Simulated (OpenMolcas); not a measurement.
## Run report: GeH3Br, single-point calculation (part 1 of 2)

System: GeH3Br, SMILES [GeH3][Br].
Method: CASPT2/ANO-S-VDZ (OpenMolcas 26.06).

The geometry comes from this level: PBE0-D4/def2-TZVP.

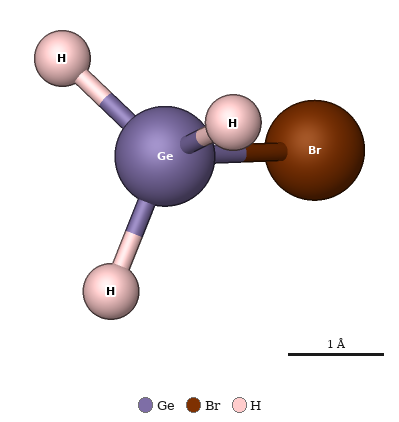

Figure 1. The structure as given in the input (ball-and-stick view, seen at a tilt). Sticks mark near contacts.

The input:
```
&GATEWAY
COORD=struct.xyz
BASIS=ANO-S-VDZ
GROUP=NoSym
RICD
&SEWARD
&RASSCF
FILEORB=$CurrDir/step2.RasOrb
SPIN=1
NACTEL=2 0 0
INACTIVE=34
RAS2=2
ORBLISTING=Nothing
ORBAPPEAR=Compact
&CASPT2
IMAGINARY=0.2
```

File struct.xyz:
```
5

Ge     0.139040     0.013690    -0.129150
Br    -1.548450    -0.152490     1.438270
H      0.128210     1.452190    -0.655100
H     -0.172230    -0.995930    -1.238090
H      1.453450    -0.317450     0.584070
```

Run on 1 thread of Arm Neoverse V1, 24 GiB of memory available, shared host.

Launch command:
```bash
export MOLCAS_MEM=1860
pymolcas step3.input > step3.log
```

The program's output:
```
--- Start Module: gateway ---

                                              &GATEWAY

                       available to each process: 1.9 GB of memory, 1 thread

++    Symmetry information:
      ---------------------

                    Character Table for C1

                             E
                    a        1  x, y, xy, Rz, z, xz, Ry, yz, Rx, I
--

++    Basis set information:
      ----------------------

      Basis set label: GE.ANO-S...5S4P1D.

      Electronic valence basis set:
      ------------------
      Associated Effective Charge  32.000000 au
      Associated Actual Charge     32.000000 au
      Nuclear Model: Point charge

      Shell  nPrim  nBasis  Cartesian Spherical Contaminant
         s      17       5        X
         p      15       4        X
         d       9       1                 X

      Basis set label: BR.ANO-S...5S4P1D.

      Electronic valence basis set:
      ------------------
      Associated Effective Charge  35.000000 au
      Associated Actual Charge     35.000000 au
      Nuclear Model: Point charge

      Shell  nPrim  nBasis  Cartesian Spherical Contaminant
         s      17       5        X
         p      15       4        X
         d       9       1                 X

      Basis set label: H.ANO-S...2S.

      Electronic valence basis set:
      ------------------
      Associated Effective Charge   1.000000 au
      Associated Actual Charge      1.000000 au
      Nuclear Model: Point charge

      Shell  nPrim  nBasis  Cartesian Spherical Contaminant
         s       7       2        X
--

++    Molecular structure info:
      -------------------------

                    ************************************************
                    **** Cartesian Coordinates / bohr, angstrom ****
                    ************************************************

     Center  Label                x              y              z                     x              y              z
        1      GE1              0.262748       0.025870      -0.244058              0.139040       0.013690      -0.129150
        2      BR2             -2.926146      -0.288164       2.717936             -1.548450      -0.152490       1.438270
        3      H3               0.242282       2.744241      -1.237960              0.128210       1.452190      -0.655100
        4      H4              -0.325468      -1.882035      -2.339651             -0.172230      -0.995930      -1.238090
        5      H5               2.746622      -0.599894       1.103732              1.453450      -0.317450       0.584070

                    ***************************************
                    *    InterNuclear Distances / bohr    *
                    ***************************************

               1 GE1           2 BR2           3 H3            4 H4            5 H5
    1 GE1      0.000000
    2 BR2      4.363608        0.000000
    3 H3       2.894443        5.906228        0.000000
    4 H4       2.894410        5.906195        4.789415        0.000000
    5 H5       2.894435        5.906195        4.789413        4.789417        0.000000

                    *******************************************
                    *    InterNuclear Distances / angstrom    *
                    *******************************************

               1 GE1           2 BR2           3 H3            4 H4            5 H5
    1 GE1      0.000000
    2 BR2      2.309122        0.000000
    3 H3       1.531673        3.125442        0.000000
    4 H4       1.531656        3.125424        2.534449        0.000000
    5 H5       1.531669        3.125424        2.534448        2.534450        0.000000

                    **************************************
                    *    Valence Bond Angles / degree    *
                    **************************************
                          Atom centers                 Phi
                      3 H3       1 GE1      4 H4       111.66
                      3 H3       1 GE1      5 H5       111.65
                      4 H4       1 GE1      5 H5       111.66
--

            Nuclear Potential Energy            308.23979154 au

--- Stop Module: gateway /rc=_RC_ALL_IS_WELL_ ---
--- Module gateway spent 1 second ---

--- Start Module: seward ---

                                              &SEWARD

                       available to each process: 1.9 GB of memory, 1 thread

               SEWARD will generate:
                  Multipole Moment integrals up to order  2
                  Kinetic Energy integrals
                  Nuclear Attraction integrals (point charge)
                  One-Electron Hamiltonian integrals
                  Velocity integrals
                  Orbital angular momentum around ( -1.3398  -0.1319   1.2444 )
                  Velocity quadrupole around ( -1.3398  -0.1319   1.2444 )
                  RI decomposed two-electron repulsion integrals stored Cholesky style
                   - acCD auxiliary basis
                   - CD Threshold:   1.00E-04

                   Integrals are discarded if absolute value <: 1.00E-14
                   Integral cutoff threshold is set to       <: 1.00E-16

            Nuclear Potential Energy            308.23979154 au

      Basis set specifications :
      Symmetry species         a
      Basis functions           50

--- Stop Module: seward /rc=_RC_ALL_IS_WELL_ ---
--- Module seward spent 1 second ---

--- Start Module: rasscf ---

                                              &RASSCF

                       available to each process: 1.9 GB of memory, 1 thread

      Header of the ONEINT file:
      --------------------------

      OrdInt status: non-squared

      Cartesian coordinates in angstrom:
      -----------------------------------------------------
      No.  Label        X            Y            Z
      -----------------------------------------------------
       1   GE1        0.13904000   0.01369000  -0.12915000
       2   BR2       -1.54845000  -0.15249000   1.43827000
       3   H3         0.12821000   1.45219000  -0.65510000
       4   H4        -0.17223000  -0.99593000  -1.23809000
       5   H5         1.45345000  -0.31745000   0.58407000
      -----------------------------------------------------
      Nuclear repulsion energy =  308.23979154

++    Wave function specifications:
      -----------------------------

      Number of closed shell electrons          68
      Number of electrons in active shells       2
      Max number of holes in RAS1 space          0
      Max nr of electrons in RAS3 space          0
      Number of inactive orbitals               34
      Number of active orbitals                  2
      Number of secondary orbitals              14
      Spin quantum number                      0.0
      State symmetry                             1
--

++    Orbital specifications:
      -----------------------

      Symmetry species                           1
                                                 a
      Frozen orbitals                            0
      Inactive orbitals                         34
      Active orbitals                            2
      RAS1 orbitals                              0
      RAS2 orbitals                              2
      RAS3 orbitals                              0
      Secondary orbitals                        14
      Deleted orbitals                           0
      Number of basis functions                 50
--

++    CI expansion specifications:
      ----------------------------

      Number of CSFs                             3
      Number of spin combinations                3
      Number of determinants                     4
      Number of root(s) required                 1
      Root chosen for geometry opt.              1
      CI root used                               1

      highest root included in the CI            1
      max. size of the explicit Hamiltonian      3
--

++    Optimization specifications:
      ----------------------------

      RASSCF algorithm: LK RI/DF
      Maximum number of macro iterations       200
      Maximum number of SX iterations          100
      Threshold for RASSCF energy            1.000E-08
      Threshold for max MO rotation          1.000E-01
      Threshold for max BLB element          1.000E-04
      Level shift parameter                  5.000E-01
      Make Quasi-Newton update
--

      The MO-coefficients are taken from the file:
      step2.RasOrb
      Title: RASSCF average (pseudo-natural) orbitals

      Total molecular charge    0.00

      ************************************************************************************************************************
      *                                            Wave function control section                                             *
      ************************************************************************************************************************

                                         RASSCF iterations: Energy and convergence statistics
                                         ----------------------------------------------------

          iter iter root      energy       change     param      element    value   shift minimum  type update hh:mm:ss
 Nr of preliminary CI iterations:   1
      Total energies have been shifted. Add                -4000.00 au
        1   1    3    1  -649.58092829    0.00E+00  -6.34E-06   35  42 1 -1.34E-06   0.02   0.00    SX    NO    0:00:00
        2   1    3    1  -649.58092829   -3.82E-11  -3.45E-06   35  42 1 -6.08E-07   0.02   0.00    SX    NO    0:00:00
        3   1    2    1  -649.58092829    1.27E-11   1.80E-06   35  42 1 -2.58E-07   0.02   0.00    SX    NO    0:00:00
        4   1    2    1  -649.58092829   -3.00E-11   9.55E-07   35  42 1 -1.30E-07   0.02   0.00    SX    NO    0:00:00
      Convergence after  4 iterations
        5   1    2    1  -649.58092829    2.09E-11   9.55E-07   35  42 1 -6.58E-08   0.02   0.00    SX    NO    0:00:00

      ************************************************************************************************************************
                                                      Wave function printout:
                       occupation of active orbitals, and spin coupling of open shells (u,d: Spin up or down)
      ************************************************************************************************************************

      Note: transformation to natural orbitals
      has been made, which may change the order of the CSFs.

      printout of CI-coefficients larger than  0.05 for root  1
      energy=   -4649.580928
      conf/sym  11     Coeff  Weight
             1  20   0.99379 0.98762
             3  02  -0.11128 0.01238

      Natural orbitals and occupation numbers for root  1
      sym 1:   1.975235   0.024765
```

Run time: the OpenMolcas run behind this (5 atoms in its input) needed 4.5 s of wall time on one thread of Arm Neoverse V1. The machine was shared, so the time is rough.
